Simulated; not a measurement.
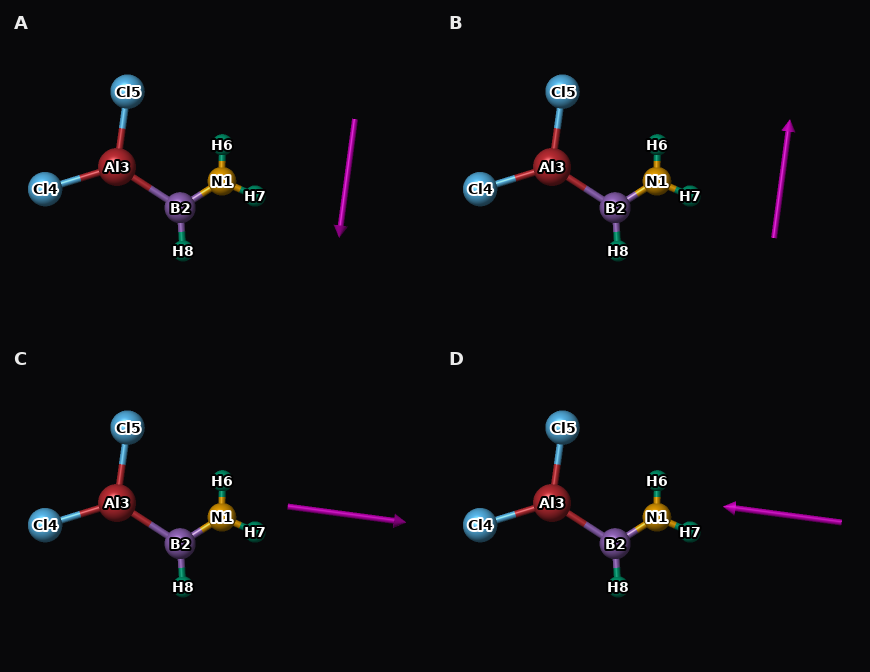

The same molecule four times, each with an arrow. The geometry was computed by an optimisation with PBE-D4/def2-SVP. No frequency run is at hand to confirm it as a minimum. Method: RKS PBE-D4/def2-SVP.

> Which arrow points along the dipole moment, from the negative to the positive end?

C. The dipole moment is 3.78 D; it points from the side of Cl4 to the side of H7 (the outermost atoms at the two ends).

Run time: the run behind this (8 atoms in its input) took 26 s (wall time) on 2 threads of Arm Neoverse V2. The host was shared, and the program was a development build.
